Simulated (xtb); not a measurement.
## Frequency calculation of GeF4

- system: GeF4
- method: GFN2-xTB (xtb 6.7.1 later snapshot)

The geometry was optimised with GFN2-xTB.

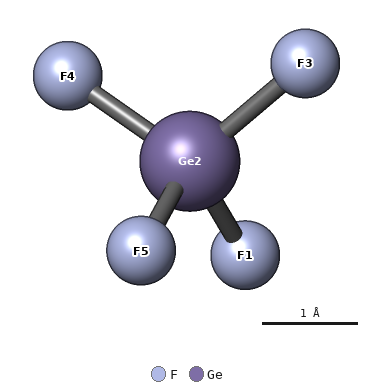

*The structure as given in the input (ball-and-stick view, seen at a tilt; atoms are numbered from 1 in the order of the input). Sticks mark near contacts.*

Bond lengths as drawn: F–Ge 1.67 Å.

## Input (start.xyz)
```
5
F4Ge
F     -0.44954400     0.09440400     1.60868700
Ge     0.00000000     0.00000200     0.00000000
F      1.26419300    -1.08355600    -0.16307200
F     -1.30166500    -0.52021700    -0.91318900
F      0.48701700     1.50937700    -0.53242600
```

## File detailed.inp
```
$symmetry
   desy=0.1
$end
```

Launched with:
```bash
xtb start.xyz --input detailed.inp --hess -c 0 -P 1 > xtb.out 2> xtb.err
```

## What the program printed
```
* xtb version 6.7.1
   ID    Z sym.   atoms
    1    9 F      1, 3-5
    2   32 Ge     2

           -------------------------------------------------
          |                Calculation Setup                |
           -------------------------------------------------

          program call               : xtb start.xyz --input detailed.inp --hess -c 0 -P 1
          coordinate file            : start.xyz
          omp threads                :                     1

           -------------------------------------------------
          |                 G F N 2 - x T B                 |
           -------------------------------------------------

      * Hamiltonian:
        H0-scaling (s, p, d)           1.850000    2.230000    2.230000
        zeta-weighting                 0.500000
      * Dispersion:
        s8                             2.700000
        a1                             0.520000
        a2                             5.000000
        s9                             5.000000
      * Repulsion:
        kExp                           1.500000    1.000000
        rExp                           1.000000
      * Coulomb:
        alpha                          2.000000
        third order                    shell-resolved
        anisotropic                    true
        a3                             3.000000
        a5                             4.000000
        cn-shift                       1.200000
        cn-exp                         4.000000
        max-rad                        5.000000

          ...................................................
          :                      SETUP                      :
          :.................................................:
          :  # basis functions                  26          :
          :  # atomic orbitals                  25          :
          :  # shells                           11          :
          :  # electrons                        32          :
          :  max. iterations                   250          :
          :  Hamiltonian                  GFN2-xTB          :
          :  restarted?                      false          :
          :  GBSA solvation                  false          :
          :  PC potential                    false          :
          :  electronic temp.          300.0000000     K    :
          :  accuracy                    1.0000000          :
          :  -> integral cutoff          0.2500000E+02      :
          :  -> integral neglect         0.1000000E-07      :
          :  -> SCF convergence          0.1000000E-05 Eh   :
          :  -> wf. convergence          0.1000000E-03 e    :
          :  Broyden damping             0.4000000          :
          :  net charge                          0          :
          :  unpaired electrons                  0          :
          ...................................................

 iter      E             dE          RMSdq      gap      omega  full diag
   1    -20.2582018 -0.202582E+02  0.918E+00    7.54       0.0  T
   2    -20.2555827  0.261907E-02  0.896E+00   12.28       1.0  T
   3    -21.0161970 -0.760614E+00  0.343E+00    9.04       1.0  T
   4    -21.0166310 -0.434034E-03  0.680E-01    8.73       1.0  T
   5    -21.0190826 -0.245154E-02  0.222E-01    8.87       1.0  T
   6    -21.0193420 -0.259391E-03  0.601E-02    8.81       1.0  T
   7    -21.0193950 -0.530418E-04  0.465E-03    8.82       9.6  T
   8    -21.0193951 -0.124427E-06  0.170E-03    8.82      26.4  T
   9    -21.0193952 -0.104081E-07  0.124E-04    8.82     361.3  T
  10    -21.0193952 -0.116479E-09  0.585E-05    8.82     764.8  T

   *** convergence criteria satisfied after 10 iterations ***

         #    Occupation            Energy/Eh            Energy/eV
      -------------------------------------------------------------
         1        2.0000           -0.9092601             -24.7422
       ...           ...                  ...                  ...
        10        2.0000           -0.5822291             -15.8433
        11        2.0000           -0.5689577             -15.4821
        12        2.0000           -0.5689577             -15.4821
        13        2.0000           -0.5689575             -15.4821
        14        2.0000           -0.5679632             -15.4551
        15        2.0000           -0.5679632             -15.4551
        16        2.0000           -0.5679631             -15.4551 (HOMO)
        17                         -0.2436672              -6.6305 (LUMO)
        18                         -0.1097102              -2.9854
        19                         -0.1097076              -2.9853
        20                         -0.1097060              -2.9853
        21                          0.0262075               0.7131
       ...                                ...                  ...
        25                          0.7603197              20.6894
      -------------------------------------------------------------
                  HL-Gap            0.3242959 Eh            8.8245 eV
             Fermi-level           -0.4058152 Eh          -11.0428 eV

 SCC (total)                   0 d,  0 h,  0 min,  0.003 sec
 SCC setup                      ...        0 min,  0.000 sec (  2.019%)
 Dispersion                     ...        0 min,  0.000 sec (  0.683%)
 classical contributions        ...        0 min,  0.000 sec (  0.171%)
 integral evaluation            ...        0 min,  0.000 sec ( 15.247%)
 iterations                     ...        0 min,  0.002 sec ( 54.553%)
 molecular gradient             ...        0 min,  0.001 sec ( 23.781%)
 printout                       ...        0 min,  0.000 sec (  3.169%)

         :::::::::::::::::::::::::::::::::::::::::::::::::::::
         ::                     SUMMARY                     ::
         :::::::::::::::::::::::::::::::::::::::::::::::::::::
         :: total energy             -20.995797171779 Eh    ::
         :: gradient norm              0.000000638094 Eh/a0 ::
         :: HOMO-LUMO gap              8.824540291193 eV    ::
         ::.................................................::
         :: SCC energy               -21.019394872685 Eh    ::
         :: -> isotropic ES            0.012125820468 Eh    ::
         :: -> anisotropic ES         -0.000312917716 Eh    ::
         :: -> anisotropic XC         -0.007232969723 Eh    ::
         :: -> dispersion             -0.002162254354 Eh    ::
         :: repulsion energy           0.023597700905 Eh    ::
         :: add. restraining           0.000000000000 Eh    ::
         :: total charge              -0.000000000000 e     ::
         :::::::::::::::::::::::::::::::::::::::::::::::::::::

           -------------------------------------------------
          |                Numerical Hessian                |
           -------------------------------------------------
step length          :   0.00500
SCC accuracy         :   0.30000
Hessian scale factor :   1.00000
frozen atoms in %    :   0.00000    0
RMS gradient         :   0.00000
estimated CPU  time      0.00 min

writing file <hessian>, containing the non-mass-weighted Hessian matrix in atomic units (Eₕ/Bohr²).

 projected vibrational frequencies (cm⁻¹)
eigval :       -0.00    -0.00    -0.00    -0.00    -0.00     0.00
eigval :      132.01   132.02   185.57   185.58   185.58   483.59
eigval :      583.58   583.58   583.59
           -------------------------------------------------
          |                Property Printout                |
           -------------------------------------------------

    * Orbital Energies and Occupations

         #    Occupation            Energy/Eh            Energy/eV
      -------------------------------------------------------------
         1        2.0000           -0.9092605             -24.7422
       ...           ...                  ...                  ...
         4        2.0000           -0.8812111             -23.9790
         5        2.0000           -0.6798832             -18.5006
         6        2.0000           -0.6030778             -16.4106
         7        2.0000           -0.6030778             -16.4106
         8        2.0000           -0.6030778             -16.4106
         9        2.0000           -0.5822294             -15.8433
        10        2.0000           -0.5822292             -15.8433
        11        2.0000           -0.5689577             -15.4821
        12        2.0000           -0.5689576             -15.4821
        13        2.0000           -0.5689575             -15.4821
        14        2.0000           -0.5679631             -15.4551
        15        2.0000           -0.5679631             -15.4551
        16        2.0000           -0.5679631             -15.4551 (HOMO)
        17                         -0.2436677              -6.6305 (LUMO)
        18                         -0.1097108              -2.9854
        19                         -0.1097082              -2.9853
        20                         -0.1097067              -2.9853
        21                          0.0262066               0.7131
        22                          0.0262101               0.7132
        23                          0.7603150              20.6892
        24                          0.7603165              20.6893
        25                          0.7603189              20.6893
      -------------------------------------------------------------
                  HL-Gap            0.3242954 Eh            8.8245 eV
             Fermi-level           -0.4058154 Eh          -11.0428 eV

     #   Z          covCN         q      C6AA      α(0)
     1   9          0.718    -0.142    10.660     3.855
     2  32          2.870     0.567   205.967    27.938
     3   9          0.718    -0.142    10.660     3.855
     4   9          0.718    -0.142    10.660     3.855
     5   9          0.718    -0.142    10.660     3.855

 Mol. C6AA /au·bohr⁶  :        713.138243
 Mol. C8AA /au·bohr⁸  :      35251.709037
 Mol. α(0) /au        :         43.360326

Wiberg/Mayer (AO) data.
largest (>0.10) Wiberg bond orders for each atom

 ---------------------------------------------------------------------------
     #   Z sym  total        # sym  WBO       # sym  WBO       # sym  WBO
 ---------------------------------------------------------------------------
     1   9      1.382 --     2      1.157
     2  32      4.630 --     4      1.157     3      1.157     1      1.157
                             5      1.157
     3   9      1.382 --     2      1.157
     4   9      1.382 --     2      1.157
     5   9      1.382 --     2      1.157
 ---------------------------------------------------------------------------

Topologies differ in total number of bonds
Writing topology from bond orders to xtbtopo.mol

molecular dipole:
                 x           y           z       tot (Debye)
 q only:       -0.000      -0.000      -0.000
   full:       -0.000      -0.000      -0.000       0.000
molecular quadrupole (traceless):
                xx          xy          yy          xz          yz          zz
 q only:        0.000       0.000      -0.000      -0.000       0.000      -0.000
  q+dip:        0.000       0.000      -0.000      -0.000       0.000      -0.000
   full:        0.000       0.000      -0.000      -0.000       0.000      -0.000

           -------------------------------------------------
          |               Frequency Printout                |
           -------------------------------------------------
 projected vibrational frequencies (cm⁻¹)
eigval :       -0.00    -0.00    -0.00    -0.00    -0.00     0.00
eigval :      132.01   132.02   185.57   185.58   185.58   483.59
eigval :      583.58   583.58   583.59
 reduced masses (amu)
    1:     24.62    2:     24.30    3:     28.71    4:     21.80    5:     19.57    6:     22.10
    7:     19.00    8:     19.00    9:     23.06   10:     23.06   11:     23.06   12:     19.00
   13:     23.79   14:     23.79   15:     23.79
Molecule has the following symmetry elements: 4*(C3) 3*(C2) 3*(S4) 6*(sigma)
It seems to be the Td point group
 IR intensities (km·mol⁻¹)
    1:      0.00    2:      0.00    3:      0.00    4:      0.00    5:      0.00    6:      0.00
    7:      0.00    8:      0.00    9:     52.64   10:     52.64   11:     52.64   12:      0.00
   13:    131.01   14:    131.01   15:    131.00
 Raman intensities (Ä⁴*amu⁻¹)
    1:      0.00    2:      0.00    3:      0.00    4:      0.00    5:      0.00    6:      0.00
    7:      0.00    8:      0.00    9:      0.00   10:      0.00   11:      0.00   12:      0.00
   13:      0.00   14:      0.00   15:      0.00
 output can be read by thermo (or use thermo option).
 writing <g98.out> molden fake output.
 recommended (thermochemical) frequency scaling factor: 1.0
           -------------------------------------------------
          |             Thermodynamic Functions             |
           -------------------------------------------------

td  symmetry found (for desy threshold:  0.10E+00) used in thermo

          ...................................................
          :                      SETUP                      :
          :.................................................:
          :  # frequencies                           9      :
          :  # imaginary freq.                       0      :
          :  linear?                             false      :
          :  only rotor calc.                    false      :
          :  symmetry                               td      :
          :  rotational number                      12      :
          :  scaling factor                  1.0000000      :
          :  rotor cutoff                   50.0000000 cm⁻¹ :
          :  imag. cutoff                  -20.0000000 cm⁻¹ :
          :.................................................:

    mode    ω/cm⁻¹     T·S(HO)/kcal·mol⁻¹    T·S(FR)/kcal·mol⁻¹   T·S(vib)
   ------------------------------------------------------------------------
       1    132.01    -0.86957 ( 97.98%)    -0.76868 (  2.02%)    -0.86754
       2    132.02    -0.86954 ( 97.98%)    -0.76866 (  2.02%)    -0.86751
       3    185.57    -0.67728 ( 99.48%)    -0.66786 (  0.52%)    -0.67723
       4    185.58    -0.67727 ( 99.48%)    -0.66786 (  0.52%)    -0.67722
       5    185.58    -0.67726 ( 99.48%)    -0.66785 (  0.52%)    -0.67721
   ------------------------------------------------------------------------

   temp. (K)  partition function   enthalpy   heat capacity  entropy
                                   cal/mol     cal/K/mol   cal/K/mol   J/K/mol
 298.15  VIB   29.0                 2413.127     13.857     14.770
         ROT  0.107E+05              888.727      2.981     21.427
         INT  0.312E+06             3301.854     16.838     36.198
         TR   0.554E+26             1481.212      4.968     40.899
         TOT                        4783.0666    21.8061    77.0967   322.5727

       T/K    H(0)-H(T)+PV         H(T)/Eh          T*S/Eh         G(T)/Eh
   ------------------------------------------------------------------------
    298.15    0.762230E-02    0.145823E-01    0.366311E-01   -0.220488E-01
   ------------------------------------------------------------------------

         :::::::::::::::::::::::::::::::::::::::::::::::::::::
         ::                  THERMODYNAMIC                  ::
         :::::::::::::::::::::::::::::::::::::::::::::::::::::
         :: total free energy         -21.017845997792 Eh   ::
         ::.................................................::
         :: total energy              -20.995797171806 Eh   ::
         :: zero point energy           0.006960012662 Eh   ::
         :: G(RRHO) w/o ZPVE           -0.029008838648 Eh   ::
         :: G(RRHO) contrib.           -0.022048825986 Eh   ::
         :::::::::::::::::::::::::::::::::::::::::::::::::::::

           -------------------------------------------------
          | TOTAL ENERGY              -20.995797171806 Eh   |
          | TOTAL ENTHALPY            -20.981214857341 Eh   |
          | TOTAL FREE ENERGY         -21.017845997792 Eh   |
          | GRADIENT NORM               0.000000592460 Eh/α |
          | HOMO-LUMO GAP               8.824527318714 eV   |
           -------------------------------------------------

------------------------------------------------------------------------
------------------------------------------------------------------------
 total:
 *  cpu-time:     0 d,  0 h,  0 min,  0.073 sec
 * ratio c/w:     1.000 speedup
 SCF:
 *  cpu-time:     0 d,  0 h,  0 min,  0.003 sec
 * ratio c/w:     1.000 speedup
 analytical hessian:
 *  cpu-time:     0 d,  0 h,  0 min,  0.062 sec
 * ratio c/w:     1.000 speedup
```

## File vibspectrum
```
$vibrational spectrum
#  mode     symmetry     wave number   IR intensity    selection rules
#                         cm**(-1)      (km*mol⁻¹)        IR
     1                      -0.00         0.00000          -
     2                      -0.00         0.00000          -
     3                      -0.00         0.00000          -
     4                      -0.00         0.00000          -
     5                      -0.00         0.00000          -
     6                       0.00         0.00000          -
     7        a            132.01         0.00000         NO
     8        a            132.02         0.00000         NO
     9        a            185.57        52.64039         YES
    10        a            185.58        52.63929         YES
    11        a            185.58        52.63846         YES
    12        a            483.59         0.00000         NO
    13        a            583.58       131.00542         YES
    14        a            583.58       131.00565         YES
    15        a            583.59       131.00449         YES
$end
```

## Standard error
```
normal termination of xtb
```

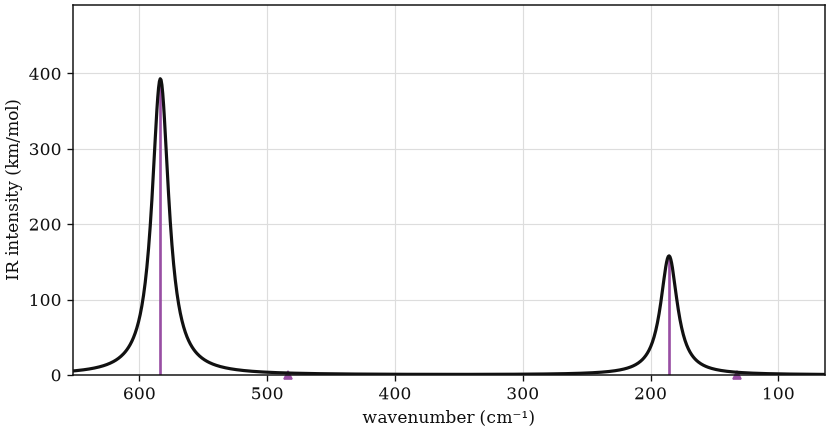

*Harmonic infrared spectrum, unscaled: sticks (degenerate modes added up, dark ones marked on the axis) with a Lorentzian envelope of 16 cm⁻¹ full width, scaled to the tallest stick.*

9 modes from 132 to 584 cm⁻¹, none imaginary. The strongest line is at 584 cm⁻¹ (393 km/mol). All modes, in cm⁻¹ (km/mol): 132 (0.0), 132 (0.0), 186 (53), 186 (53), 186 (53), 484 (0.0), 584 (131), 584 (131), 584 (131).

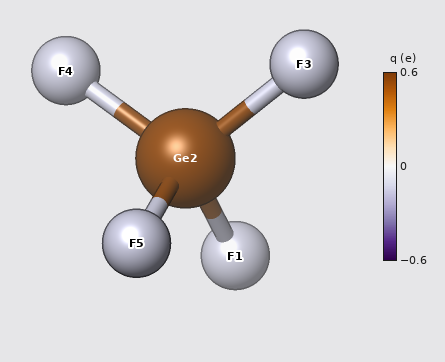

*Mulliken charges, as the colour of each atom (ball-and-stick view, seen at a tilt; atoms are numbered from 1 in the order of the input).*

By element: F −0.14 and Ge +0.57 e.

## Key numbers

- outcome: converged
- electrons treated: 32
- total energy: −20.995797 hartree
- dispersion energy: −0.002162 hartree
- basis functions: 26
- HOMO: −15.46 eV
- LUMO: −6.63 eV
- zero-point energy: 0.006960 hartree
- dipole moment: 0.00 D
- wavenumbers, lowest and highest: 132 and 584 cm⁻¹
- hardware: 1 thread of Arm Neoverse V1, 24 GiB of memory available, shared host
- peak memory: 0.077 GiB

## Notes

Settings chosen away from the usual ones: method = gfn2-xtb; task = frequencies; x = {"symmetry_threshold": 0.1}; geo = {"prev": "A"}.
